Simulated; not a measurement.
SiH$_{2}$SCl: several calculations on one system

### Relaxation

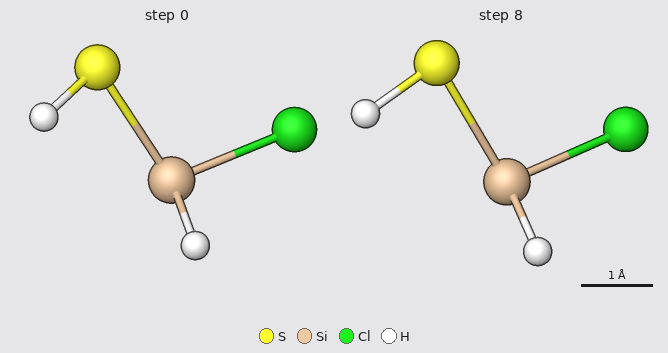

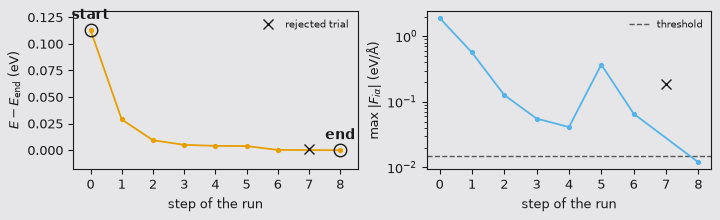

First and last geometry of a relaxation of SiH$_{2}$SCl (multiplicity 2), with the history of the run. The picture is a ball-and-stick view, seen at a tilt.

The run was meant to prepare an end point of a later path (inversion) calculation, from a guessed geometry; whether the relaxed structure still is that end point isn't judged here.

Method: UHF/def2-SVP.

Input
```yaml
crystal:
  periodic: [false, false, false]
  atoms:
    - { symbol: S, position_ang: [-1.4419, 0.1365, -0.2467] }
    - { symbol: Si, position_ang: [0.6483, 0.146, -0.3413] }
    - { symbol: Cl, position_ang: [1.3305, 1.804, 0.6231] }
    - { symbol: H, position_ang: [-1.6014, -1.1161, -0.4823] }
    - { symbol: H, position_ang: [1.1144, -1.0439, 0.4058] }
magnetization:
  spin_polarized: true
  initial_magnetization: 1
basis:
  gaussian: { orbitals: def2-SVP }
hamiltonian:
  xc: hf
relax:
  f_tol: 0.015
  max_steps: 40
```

Launched with:
```bash
dft run input.yaml --threads 1 --pin off --max-ram 2048MiB --backend cpu --events-out ev --progress --plain --runs-dir out
```

What do the curves and the structures tell?

Answer. It converged. The energy falls by 0.113 eV in 7 accepted moves (8 points after the start). Largest force component: 1.9 eV/Å at the start, 0.012 eV/Å at the end. The line search rejected the trial step at point 7 of the run, counted from 0. The atom that moves furthest after the best rigid fit is H4 (0.22 Å). Largest moves by element: H 0.22 Å, S 0.16 Å, Cl 0.10 Å, Si 0.09 Å. Some distances before and after: S1–Si2 2.092 → 2.148 Å, S1–H4 1.285 → 1.338 Å, Si2–Cl3 2.036 → 2.071 Å. Bond angles that change, for instance: S1–Si2–H5 106.7° → 111.9°. The run took 12 s on 1 thread of Intel(R) Xeon(R) Platinum 8488C (Sapphire Rapids) (shared host), peak memory 0.15 GiB.

```tsv
step	E − E(0), eV	largest force component, eV/Å	note
0	0.0000	1.9013	
1	-0.0841	0.5658	
2	-0.1036	0.1270	
3	-0.1080	0.0556	
4	-0.1090	0.0412	
5	-0.1091	0.3703	
6	-0.1128	0.0660	
7	-0.1115	0.1857	rejected
8	-0.1131	0.0120
```

### Relaxation

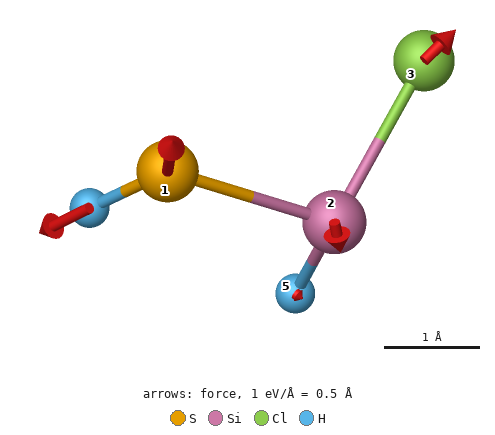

Starting geometry of SiH$_{2}$SCl (multiplicity 2) with the computed forces as red arrows. Style: ball-and-stick. Shown at a tilt.

The run was meant to prepare an end point of a later path (inversion) calculation, from a guessed geometry; whether the relaxed structure still is that end point isn't judged here.

Theory: UHF/def2-SVP. Set-up: collinear spin; force threshold 0.015 eV/Å; at most 40 steps.

**Is this structure relaxed? If not, where do the atoms go?**

It isn't relaxed: the largest force vector, on the S atom, is 2.07 eV/Å. The final displacements have little in common with the starting forces (cosine between the two patterns −0.06). The energy falls by 13.2 kJ/mol in 19 accepted moves (21 points after the start). The largest force component goes from 1.7 to 0.0029 eV/Å. The line search rejected the trial steps at points 12, 14 of the run, counted from 0. The largest move after the best rigid fit is that of an H atom, 0.40 Å. Largest moves by element: H 0.40 Å, S 0.32 Å, Cl 0.18 Å, Si 0.03 Å. Near-neighbour distances that change, for instance: H–S 1.285 → 1.338 Å, S–Si 2.092 → 2.144 Å, Cl–Si 2.036 → 2.076 Å, H–Si 1.480 → 1.476 Å. Among the angles between lasting bonds that change: S–Si–Cl 108.5° → 113.0°, S–Si–H 106.7° → 111.0°. Among other motions, groups turn about S–Si by about 40°. Cost: 29 s on 1 thread of Intel(R) Xeon(R) Platinum 8488C (Sapphire Rapids), with other jobs on the host, peak memory 0.14 GiB.

### Path

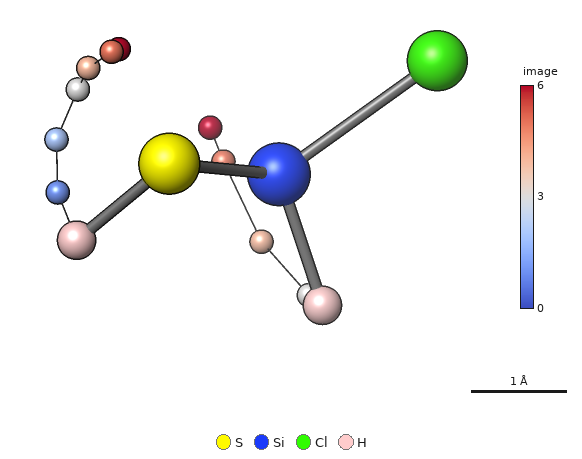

A nudged-elastic-band calculation for SiH2SCl (multiplicity 2). Images are numbered from 0 (start) to 6 (end). The start is drawn whole; smaller spheres mark the moving atoms (H) in the later images, joined by lines and coloured by the number of the image. Style: ball-and-stick. Shown at a tilt.

Theory: UHF/def2-SVP. Settings: 5 movable images; climbing image; force threshold 0.05 eV/Å; iteration limit 60; starting path through a guess of the saddle point.

Describe the path and its energy.

Answer. The motion is an umbrella inversion at the Si atom. No bond forms or breaks between the ends. Among the angles between lasting bonds that change up to the highest image: S–Si–Cl 106.7° → 119.6°, S–Si–H 111.9° → 124.4°. The two ends have nearly the same energy, and the highest point, image 4, lies 17.5 kcal/mol above the start. The band converged in 11 iterations. The largest component of the band force went from 4.7 to 0.022 eV/Å. The climbing image converged on the top of the path. Its vibrational analysis gives one imaginary mode (1057i cm⁻¹), as a transition state must have.
